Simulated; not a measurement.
Run report: C₂H₅BrOSi, molecular dynamics (part 1 of 5)

C₂H₅BrOSi, computed with RHF/def2-SVP.

It belongs to a series of runs on one base structure; here: dynamics from the highest image of the converged band. Figures and captions count atoms from 1; the log counts them from 0 in places.

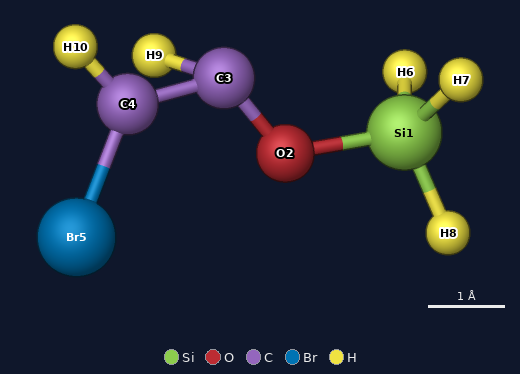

Figure 1. The starting structure (ball-and-stick view, seen at a tilt; atoms are numbered from 1 in the order of the input). Bond lengths as drawn: Br–C 1.90 Å, C–C 1.37 Å, C–H 1.08 to 1.27 Å, C–O 1.34 Å, H–Si 1.47 to 1.48 Å and O–Si 1.68 Å.

## Input
```yaml
crystal:
  periodic: [false, false, false]
  atoms:
    - { symbol: Si, position_ang: [-1.155247, -0.964812, 1.171032] }
    - { symbol: O, position_ang: [-0.382991, -0.304709, -0.162865] }
    - { symbol: C, position_ang: [0.493588, 0.696271, -0.048797] }
    - { symbol: C, position_ang: [1.092442, 1.118241, -1.202489] }
    - { symbol: Br, position_ang: [0.669194, 0.54954, -2.966363] }
    - { symbol: H, position_ang: [-0.160445, -1.580794, 2.073213] }
    - { symbol: H, position_ang: [-1.912534, 0.078959, 1.889026] }
    - { symbol: H, position_ang: [-2.066786, -1.992228, 0.638258] }
    - { symbol: H, position_ang: [1.72039, 0.401474, -0.21449] }
    - { symbol: H, position_ang: [1.785488, 1.946856, -1.173426] }
basis:
  gaussian: { orbitals: def2-SVP }
hamiltonian:
  xc: hf
md:
  timestep: 0.5
  n_steps: 200
  ensemble: nve
  temperature: 300.0
  initial_velocities: maxwell_boltzmann
  seed: 5954
```

Launch command:
```bash
dft run input.yaml --threads 2 --pin off --max-ram 3072MiB --backend cpu --events-out ev --progress --plain --runs-dir out
```

## What the program printed
```
Engine: dft, x86_64-unknown-linux-gnu
Functional definition: HF
  exchange = exact_x
  correlation = 0
1248 factors; integrals over basis functions are off by at most 3.5e-4 eV
mean field evaluation 1: about -82018.6504 eV, gradient 2.9e1 eV
mean field evaluation 2: about -82018.7359 eV, gradient 2.9e1 eV
mean field evaluation 4: about -82021.1002 eV, gradient 4.4e0 eV
mean field evaluation 8: about -82021.1781 eV, gradient 1.4e-1 eV
mean field -82021.17829637 eV, -3014.2227064400 hartree, gradient 9.6e-6 eV, S^2 0.000000; 0 other end points of the search recorded, 0 dependent functions left out
the calculation of the forces begins
reference -82021.17829637 eV, -3014.2227064400 hartree; 37, 37 occupied and 80, 80 virtual orbitals, 1248 factors
md step     0: t =     0.00 fs  T =   300.0 K  F+E_penalty+E_count = -82021.17829637 eV  E_kin = 0.310224 eV  conserved = -82020.86807237 eV  (38 SCF iters)
these checks for a lower state are left out or cut short: starts, cluster_reference, orbital_swaps, neighbouring_geometries, increment
1248 factors; integrals over basis functions are off by at most 3.6e-4 eV
mean field evaluation 16: about -82021.1754 eV, gradient 3.9e-4 eV
mean field -82021.17536876 eV, -3014.2225988524 hartree, gradient 2.6e-5 eV, S^2 0.000000; 0 other end points of the search recorded, 0 dependent functions left out
the calculation of the forces begins
reference -82021.17536876 eV, -3014.2225988524 hartree; 37, 37 occupied and 80, 80 virtual orbitals, 1248 factors
md step     1: t =     0.50 fs  T =   297.2 K  F+E_penalty+E_count = -82021.17536876 eV  E_kin = 0.307318 eV  conserved = -82020.86805119 eV  (38 SCF iters)
[... from here on the SCF iterations and repeated set-up lines of each step are left out, up to the last step ...]
md step     2: t =     1.00 fs  T =   288.9 K  F+E_penalty+E_count = -82021.16670247 eV  E_kin = 0.298713 eV  conserved = -82020.86798986 eV  (38 SCF iters)
md step     3: t =     1.50 fs  T =   276.0 K  F+E_penalty+E_count = -82021.15327088 eV  E_kin = 0.285366 eV  conserved = -82020.86790441 eV  (29 SCF iters)
md step     4: t =     2.00 fs  T =   259.8 K  F+E_penalty+E_count = -82021.13643046 eV  E_kin = 0.268616 eV  conserved = -82020.86781396 eV  (30 SCF iters)
md step     5: t =     2.50 fs  T =   241.7 K  F+E_penalty+E_count = -82021.11762048 eV  E_kin = 0.249886 eV  conserved = -82020.86773485 eV  (29 SCF iters)
md step     6: t =     3.00 fs  T =   222.8 K  F+E_penalty+E_count = -82021.09809967 eV  E_kin = 0.230422 eV  conserved = -82020.86767799 eV  (29 SCF iters)
md step     7: t =     3.50 fs  T =   204.2 K  F+E_penalty+E_count = -82021.07877632 eV  E_kin = 0.211130 eV  conserved = -82020.86764609 eV  (29 SCF iters)
md step     8: t =     4.00 fs  T =   186.2 K  F+E_penalty+E_count = -82021.06016516 eV  E_kin = 0.192531 eV  conserved = -82020.86763406 eV  (29 SCF iters)
md step     9: t =     4.50 fs  T =   169.1 K  F+E_penalty+E_count = -82021.04246834 eV  E_kin = 0.174837 eV  conserved = -82020.86763097 eV  (29 SCF iters)
md step    10: t =     5.00 fs  T =   152.9 K  F+E_penalty+E_count = -82021.02574835 eV  E_kin = 0.158125 eV  conserved = -82020.86762334 eV  (29 SCF iters)
md step    11: t =     5.50 fs  T =   137.8 K  F+E_penalty+E_count = -82021.01013388 eV  E_kin = 0.142532 eV  conserved = -82020.86760210 eV  (28 SCF iters)
md step    12: t =     6.00 fs  T =   124.2 K  F+E_penalty+E_count = -82020.99597097 eV  E_kin = 0.128406 eV  conserved = -82020.86756456 eV  (30 SCF iters)
md step    13: t =     6.50 fs  T =   112.5 K  F+E_penalty+E_count = -82020.98385615 eV  E_kin = 0.116338 eV  conserved = -82020.86751824 eV  (30 SCF iters)
md step    14: t =     7.00 fs  T =   103.5 K  F+E_penalty+E_count = -82020.97451766 eV  E_kin = 0.107040 eV  conserved = -82020.86747745 eV  (30 SCF iters)
md step    15: t =     7.50 fs  T =    97.8 K  F+E_penalty+E_count = -82020.96859498 eV  E_kin = 0.101139 eV  conserved = -82020.86745628 eV  (29 SCF iters)
md step    16: t =     8.00 fs  T =    95.7 K  F+E_penalty+E_count = -82020.96642619 eV  E_kin = 0.098966 eV  conserved = -82020.86745979 eV  (31 SCF iters)
md step    17: t =     8.50 fs  T =    97.2 K  F+E_penalty+E_count = -82020.96796413 eV  E_kin = 0.100482 eV  conserved = -82020.86748213 eV  (31 SCF iters)
md step    18: t =     9.00 fs  T =   101.9 K  F+E_penalty+E_count = -82020.97286758 eV  E_kin = 0.105358 eV  conserved = -82020.86750926 eV  (30 SCF iters)
md step    19: t =     9.50 fs  T =   109.5 K  F+E_penalty+E_count = -82020.98071908 eV  E_kin = 0.113193 eV  conserved = -82020.86752653 eV  (30 SCF iters)
md step    20: t =    10.00 fs  T =   119.6 K  F+E_penalty+E_count = -82020.99125255 eV  E_kin = 0.123727 eV  conserved = -82020.86752597 eV  (31 SCF iters)
md step    21: t =    10.50 fs  T =   132.5 K  F+E_penalty+E_count = -82021.00448076 eV  E_kin = 0.136972 eV  conserved = -82020.86750882 eV  (31 SCF iters)
md step    22: t =    11.00 fs  T =   148.1 K  F+E_penalty+E_count = -82021.02068035 eV  E_kin = 0.153197 eV  conserved = -82020.86748294 eV  (31 SCF iters)
md step    23: t =    11.50 fs  T =   167.1 K  F+E_penalty+E_count = -82021.04026954 eV  E_kin = 0.172811 eV  conserved = -82020.86745827 eV  (32 SCF iters)
md step    24: t =    12.00 fs  T =   189.7 K  F+E_penalty+E_count = -82021.06365486 eV  E_kin = 0.196213 eV  conserved = -82020.86744137 eV  (40 SCF iters)
md step    25: t =    12.50 fs  T =   216.3 K  F+E_penalty+E_count = -82021.09112825 eV  E_kin = 0.223696 eV  conserved = -82020.86743196 eV  (30 SCF iters)
md step    26: t =    13.00 fs  T =   247.0 K  F+E_penalty+E_count = -82021.12286830 eV  E_kin = 0.255446 eV  conserved = -82020.86742241 eV  (30 SCF iters)
md step    27: t =    13.50 fs  T =   282.1 K  F+E_penalty+E_count = -82021.15906136 eV  E_kin = 0.291663 eV  conserved = -82020.86739857 eV  (36 SCF iters)
md step    28: t =    14.00 fs  T =   321.8 K  F+E_penalty+E_count = -82021.20012713 eV  E_kin = 0.332784 eV  conserved = -82020.86734307 eV  (36 SCF iters)
md step    29: t =    14.50 fs  T =   367.2 K  F+E_penalty+E_count = -82021.24700088 eV  E_kin = 0.379761 eV  conserved = -82020.86723984 eV  (35 SCF iters)
md step    30: t =    15.00 fs  T =   420.0 K  F+E_penalty+E_count = -82021.30139911 eV  E_kin = 0.434318 eV  conserved = -82020.86708100 eV  (35 SCF iters)
md step    31: t =    15.50 fs  T =   482.6 K  F+E_penalty+E_count = -82021.36596688 eV  E_kin = 0.499094 eV  conserved = -82020.86687273 eV  (35 SCF iters)
md step    32: t =    16.00 fs  T =   558.5 K  F+E_penalty+E_count = -82021.44420359 eV  E_kin = 0.577561 eV  conserved = -82020.86664250 eV  (35 SCF iters)
md step    33: t =    16.50 fs  T =   651.4 K  F+E_penalty+E_count = -82021.54007949 eV  E_kin = 0.673641 eV  conserved = -82020.86643887 eV  (36 SCF iters)
md step    34: t =    17.00 fs  T =   764.9 K  F+E_penalty+E_count = -82021.65733811 eV  E_kin = 0.791013 eV  conserved = -82020.86632515 eV  (36 SCF iters)
md step    35: t =    17.50 fs  T =   901.5 K  F+E_penalty+E_count = -82021.79858334 eV  E_kin = 0.932217 eV  conserved = -82020.86636627 eV  (36 SCF iters)
md step    36: t =    18.00 fs  T =  1061.6 K  F+E_penalty+E_count = -82021.96434727 eV  E_kin = 1.097736 eV  conserved = -82020.86661160 eV  (36 SCF iters)
md step    37: t =    18.50 fs  T =  1242.9 K  F+E_penalty+E_count = -82022.15237188 eV  E_kin = 1.285287 eV  conserved = -82020.86708475 eV  (36 SCF iters)
md step    38: t =    19.00 fs  T =  1440.4 K  F+E_penalty+E_count = -82022.35727485 eV  E_kin = 1.489497 eV  conserved = -82020.86777825 eV  (36 SCF iters)
md step    39: t =    19.50 fs  T =  1645.9 K  F+E_penalty+E_count = -82022.57067719 eV  E_kin = 1.702022 eV  conserved = -82020.86865546 eV  (36 SCF iters)
md step    40: t =    20.00 fs  T =  1849.1 K  F+E_penalty+E_count = -82022.78178080 eV  E_kin = 1.912129 eV  conserved = -82020.86965180 eV  (35 SCF iters)
md step    41: t =    20.50 fs  T =  2038.2 K  F+E_penalty+E_count = -82022.97836406 eV  E_kin = 2.107688 eV  conserved = -82020.87067565 eV  (34 SCF iters)
md step    42: t =    21.00 fs  T =  2201.5 K  F+E_penalty+E_count = -82023.14814165 eV  E_kin = 2.276527 eV  conserved = -82020.87161498 eV  (35 SCF iters)
md step    43: t =    21.50 fs  T =  2328.6 K  F+E_penalty+E_count = -82023.28034603 eV  E_kin = 2.407990 eV  conserved = -82020.87235591 eV  (34 SCF iters)
md step    44: t =    22.00 fs  T =  2412.2 K  F+E_penalty+E_count = -82023.36723648 eV  E_kin = 2.494425 eV  conserved = -82020.87281113 eV  (34 SCF iters)
md step    45: t =    22.50 fs  T =  2448.8 K  F+E_penalty+E_count = -82023.40515701 eV  E_kin = 2.532212 eV  conserved = -82020.87294468 eV  (34 SCF iters)
md step    46: t =    23.00 fs  T =  2439.0 K  F+E_penalty+E_count = -82023.39486284 eV  E_kin = 2.522087 eV  conserved = -82020.87277620 eV  (34 SCF iters)
md step    47: t =    23.50 fs  T =  2387.4 K  F+E_penalty+E_count = -82023.34109918 eV  E_kin = 2.468732 eV  conserved = -82020.87236674 eV  (34 SCF iters)
md step    48: t =    24.00 fs  T =  2301.4 K  F+E_penalty+E_count = -82023.25165985 eV  E_kin = 2.379865 eV  conserved = -82020.87179531 eV  (39 SCF iters)
md step    49: t =    24.50 fs  T =  2190.5 K  F+E_penalty+E_count = -82023.13625362 eV  E_kin = 2.265114 eV  conserved = -82020.87113968 eV  (35 SCF iters)
md step    50: t =    25.00 fs  T =  2064.6 K  F+E_penalty+E_count = -82023.00543364 eV  E_kin = 2.134967 eV  conserved = -82020.87046642 eV  (34 SCF iters)
md step    51: t =    25.50 fs  T =  1934.0 K  F+E_penalty+E_count = -82022.86969480 eV  E_kin = 1.999864 eV  conserved = -82020.86983118 eV  (34 SCF iters)
md step    52: t =    26.00 fs  T =  1807.8 K  F+E_penalty+E_count = -82022.73871333 eV  E_kin = 1.869431 eV  conserved = -82020.86928272 eV  (34 SCF iters)
md step    53: t =    26.50 fs  T =  1694.1 K  F+E_penalty+E_count = -82022.62066351 eV  E_kin = 1.751799 eV  conserved = -82020.86886458 eV  (34 SCF iters)
md step    54: t =    27.00 fs  T =  1598.5 K  F+E_penalty+E_count = -82022.52159105 eV  E_kin = 1.652980 eV  conserved = -82020.86861133 eV  (34 SCF iters)
md step    55: t =    27.50 fs  T =  1524.4 K  F+E_penalty+E_count = -82022.44489930 eV  E_kin = 1.576356 eV  conserved = -82020.86854290 eV  (35 SCF iters)
md step    56: t =    28.00 fs  T =  1472.2 K  F+E_penalty+E_count = -82022.39103560 eV  E_kin = 1.522372 eV  conserved = -82020.86866325 eV  (35 SCF iters)
md step    57: t =    28.50 fs  T =  1439.4 K  F+E_penalty+E_count = -82022.35741990 eV  E_kin = 1.488458 eV  conserved = -82020.86896155 eV  (34 SCF iters)
md step    58: t =    29.00 fs  T =  1420.8 K  F+E_penalty+E_count = -82022.33860502 eV  E_kin = 1.469194 eV  conserved = -82020.86941071 eV  (35 SCF iters)
md step    59: t =    29.50 fs  T =  1408.7 K  F+E_penalty+E_count = -82022.32669226 eV  E_kin = 1.456735 eV  conserved = -82020.86995762 eV  (35 SCF iters)
md step    60: t =    30.00 fs  T =  1394.2 K  F+E_penalty+E_count = -82022.31218264 eV  E_kin = 1.441689 eV  conserved = -82020.87049367 eV  (36 SCF iters)
md step    61: t =    30.50 fs  T =  1368.2 K  F+E_penalty+E_count = -82022.28566311 eV  E_kin = 1.414832 eV  conserved = -82020.87083122 eV  (36 SCF iters)
md step    62: t =    31.00 fs  T =  1324.8 K  F+E_penalty+E_count = -82022.24065215 eV  E_kin = 1.369926 eV  conserved = -82020.87072603 eV  (36 SCF iters)
md step    63: t =    31.50 fs  T =  1264.1 K  F+E_penalty+E_count = -82022.17719945 eV  E_kin = 1.307194 eV  conserved = -82020.87000523 eV  (36 SCF iters)
md step    64: t =    32.00 fs  T =  1194.8 K  F+E_penalty+E_count = -82022.10434747 eV  E_kin = 1.235569 eV  conserved = -82020.86877838 eV  (36 SCF iters)
md step    65: t =    32.50 fs  T =  1132.4 K  F+E_penalty+E_count = -82022.03850150 eV  E_kin = 1.170963 eV  conserved = -82020.86753823 eV  (36 SCF iters)
md step    66: t =    33.00 fs  T =  1092.3 K  F+E_penalty+E_count = -82021.99643716 eV  E_kin = 1.129525 eV  conserved = -82020.86691209 eV  (36 SCF iters)
md step    67: t =    33.50 fs  T =  1082.4 K  F+E_penalty+E_count = -82021.98645391 eV  E_kin = 1.119275 eV  conserved = -82020.86717935 eV  (36 SCF iters)
md step    68: t =    34.00 fs  T =  1098.8 K  F+E_penalty+E_count = -82022.00426361 eV  E_kin = 1.136202 eV  conserved = -82020.86806111 eV  (36 SCF iters)
md step    69: t =    34.50 fs  T =  1129.1 K  F+E_penalty+E_count = -82022.03663518 eV  E_kin = 1.167630 eV  conserved = -82020.86900552 eV  (36 SCF iters)
md step    70: t =    35.00 fs  T =  1160.0 K  F+E_penalty+E_count = -82022.06914307 eV  E_kin = 1.199540 eV  conserved = -82020.86960285 eV  (36 SCF iters)
md step    71: t =    35.50 fs  T =  1182.3 K  F+E_penalty+E_count = -82022.09228020 eV  E_kin = 1.222541 eV  conserved = -82020.86973907 eV  (37 SCF iters)
md step    72: t =    36.00 fs  T =  1193.3 K  F+E_penalty+E_count = -82022.10344949 eV  E_kin = 1.233944 eV  conserved = -82020.86950595 eV  (36 SCF iters)
md step    73: t =    36.50 fs  T =  1196.0 K  F+E_penalty+E_count = -82022.10583671 eV  E_kin = 1.236775 eV  conserved = -82020.86906160 eV  (35 SCF iters)
md step    74: t =    37.00 fs  T =  1196.8 K  F+E_penalty+E_count = -82022.10612738 eV  E_kin = 1.237580 eV  conserved = -82020.86854732 eV  (35 SCF iters)
md step    75: t =    37.50 fs  T =  1203.3 K  F+E_penalty+E_count = -82022.11234870 eV  E_kin = 1.244285 eV  conserved = -82020.86806375 eV  (35 SCF iters)
md step    76: t =    38.00 fs  T =  1222.9 K  F+E_penalty+E_count = -82022.13226276 eV  E_kin = 1.264584 eV  conserved = -82020.86767837 eV  (34 SCF iters)
md step    77: t =    38.50 fs  T =  1261.8 K  F+E_penalty+E_count = -82022.17224636 eV  E_kin = 1.304805 eV  conserved = -82020.86744181 eV  (34 SCF iters)
md step    78: t =    39.00 fs  T =  1323.9 K  F+E_penalty+E_count = -82022.23643138 eV  E_kin = 1.369031 eV  conserved = -82020.86740068 eV  (35 SCF iters)
md step    79: t =    39.50 fs  T =  1410.3 K  F+E_penalty+E_count = -82022.32592186 eV  E_kin = 1.458321 eV  conserved = -82020.86760040 eV  (35 SCF iters)
md step    80: t =    40.00 fs  T =  1518.3 K  F+E_penalty+E_count = -82022.43807244 eV  E_kin = 1.570006 eV  conserved = -82020.86806649 eV  (35 SCF iters)
md step    81: t =    40.50 fs  T =  1641.4 K  F+E_penalty+E_count = -82022.56609644 eV  E_kin = 1.697329 eV  conserved = -82020.86876789 eV  (34 SCF iters)
md step    82: t =    41.00 fs  T =  1769.7 K  F+E_penalty+E_count = -82022.69953824 eV  E_kin = 1.829964 eV  conserved = -82020.86957431 eV  (33 SCF iters)
md step    83: t =    41.50 fs  T =  1891.5 K  F+E_penalty+E_count = -82022.82618008 eV  E_kin = 1.955925 eV  conserved = -82020.87025523 eV  (33 SCF iters)
md step    84: t =    42.00 fs  T =  1996.7 K  F+E_penalty+E_count = -82022.93532141 eV  E_kin = 2.064734 eV  conserved = -82020.87058708 eV  (34 SCF iters)
md step    85: t =    42.50 fs  T =  2079.5 K  F+E_penalty+E_count = -82023.02089624 eV  E_kin = 2.150332 eV  conserved = -82020.87056431 eV  (33 SCF iters)
md step    86: t =    43.00 fs  T =  2138.3 K  F+E_penalty+E_count = -82023.08164513 eV  E_kin = 2.211128 eV  conserved = -82020.87051732 eV  (34 SCF iters)
md step    87: t =    43.50 fs  T =  2172.1 K  F+E_penalty+E_count = -82023.11701350 eV  E_kin = 2.246152 eV  conserved = -82020.87086117 eV  (33 SCF iters)
md step    88: t =    44.00 fs  T =  2176.4 K  F+E_penalty+E_count = -82023.12215629 eV  E_kin = 2.250541 eV  conserved = -82020.87161480 eV  (35 SCF iters)
md step    89: t =    44.50 fs  T =  2142.7 K  F+E_penalty+E_count = -82023.08801333 eV  E_kin = 2.215720 eV  conserved = -82020.87229328 eV  (35 SCF iters)
md step    90: t =    45.00 fs  T =  2064.9 K  F+E_penalty+E_count = -82023.00760115 eV  E_kin = 2.135235 eV  conserved = -82020.87236653 eV  (35 SCF iters)
md step    91: t =    45.50 fs  T =  1944.7 K  F+E_penalty+E_count = -82022.88272619 eV  E_kin = 2.011020 eV  conserved = -82020.87170620 eV  (34 SCF iters)
md step    92: t =    46.00 fs  T =  1793.7 K  F+E_penalty+E_count = -82022.72541538 eV  E_kin = 1.854833 eV  conserved = -82020.87058242 eV  (35 SCF iters)
md step    93: t =    46.50 fs  T =  1629.1 K  F+E_penalty+E_count = -82022.55402257 eV  E_kin = 1.684639 eV  conserved = -82020.86938374 eV  (36 SCF iters)
md step    94: t =    47.00 fs  T =  1469.2 K  F+E_penalty+E_count = -82022.38766353 eV  E_kin = 1.519266 eV  conserved = -82020.86839729 eV  (35 SCF iters)
md step    95: t =    47.50 fs  T =  1329.0 K  F+E_penalty+E_count = -82022.24205027 eV  E_kin = 1.374304 eV  conserved = -82020.86774666 eV  (34 SCF iters)
md step    96: t =    48.00 fs  T =  1218.7 K  F+E_penalty+E_count = -82022.12766414 eV  E_kin = 1.260231 eV  conserved = -82020.86743309 eV  (35 SCF iters)
md step    97: t =    48.50 fs  T =  1143.4 K  F+E_penalty+E_count = -82022.04972558 eV  E_kin = 1.182321 eV  conserved = -82020.86740464 eV  (35 SCF iters)
md step    98: t =    49.00 fs  T =  1103.7 K  F+E_penalty+E_count = -82022.00896796 eV  E_kin = 1.141355 eV  conserved = -82020.86761324 eV  (35 SCF iters)
md step    99: t =    49.50 fs  T =  1096.9 K  F+E_penalty+E_count = -82022.00237855 eV  E_kin = 1.134332 eV  conserved = -82020.86804699 eV  (35 SCF iters)
md step   100: t =    50.00 fs  T =  1116.7 K  F+E_penalty+E_count = -82022.02345460 eV  E_kin = 1.154725 eV  conserved = -82020.86873009 eV  (35 SCF iters)
md step   101: t =    50.50 fs  T =  1153.0 K  F+E_penalty+E_count = -82022.06202603 eV  E_kin = 1.192346 eV  conserved = -82020.86968040 eV  (35 SCF iters)
md step   102: t =    51.00 fs  T =  1192.9 K  F+E_penalty+E_count = -82022.10437660 eV  E_kin = 1.233579 eV  conserved = -82020.87079775 eV  (35 SCF iters)
md step   103: t =    51.50 fs  T =  1222.0 K  F+E_penalty+E_count = -82022.13533961 eV  E_kin = 1.263648 eV  conserved = -82020.87169161 eV  (35 SCF iters)
md step   104: t =    52.00 fs  T =  1231.1 K  F+E_penalty+E_count = -82022.14467401 eV  E_kin = 1.273073 eV  conserved = -82020.87160145 eV  (35 SCF iters)
md step   105: t =    52.50 fs  T =  1226.5 K  F+E_penalty+E_count = -82022.13811491 eV  E_kin = 1.268296 eV  conserved = -82020.86981866 eV  (35 SCF iters)
md step   106: t =    53.00 fs  T =  1236.9 K  F+E_penalty+E_count = -82022.14592583 eV  E_kin = 1.279066 eV  conserved = -82020.86685989 eV  (35 SCF iters)
md step   107: t =    53.50 fs  T =  1303.2 K  F+E_penalty+E_count = -82022.21274730 eV  E_kin = 1.347609 eV  conserved = -82020.86513813 eV  (34 SCF iters)
md step   108: t =    54.00 fs  T =  1446.4 K  F+E_penalty+E_count = -82022.36257859 eV  E_kin = 1.495686 eV  conserved = -82020.86689264 eV  (35 SCF iters)
md step   109: t =    54.50 fs  T =  1641.8 K  F+E_penalty+E_count = -82022.56891844 eV  E_kin = 1.697752 eV  conserved = -82020.87116680 eV  (35 SCF iters)
md step   110: t =    55.00 fs  T =  1831.4 K  F+E_penalty+E_count = -82022.76862027 eV  E_kin = 1.893824 eV  conserved = -82020.87479625 eV  (35 SCF iters)
md step   111: t =    55.50 fs  T =  1963.0 K  F+E_penalty+E_count = -82022.90587870 eV  E_kin = 2.029950 eV  conserved = -82020.87592844 eV  (35 SCF iters)
md step   112: t =    56.00 fs  T =  2016.2 K  F+E_penalty+E_count = -82022.95986623 eV  E_kin = 2.084890 eV  conserved = -82020.87497602 eV  (34 SCF iters)
```

The run behind this (10 atoms in its input) needed 5 min of wall time on 2 threads of AMD EPYC 7R13 (Zen 3), with a peak memory of 0.29 GiB. The host was shared with other jobs. The program was a development build.
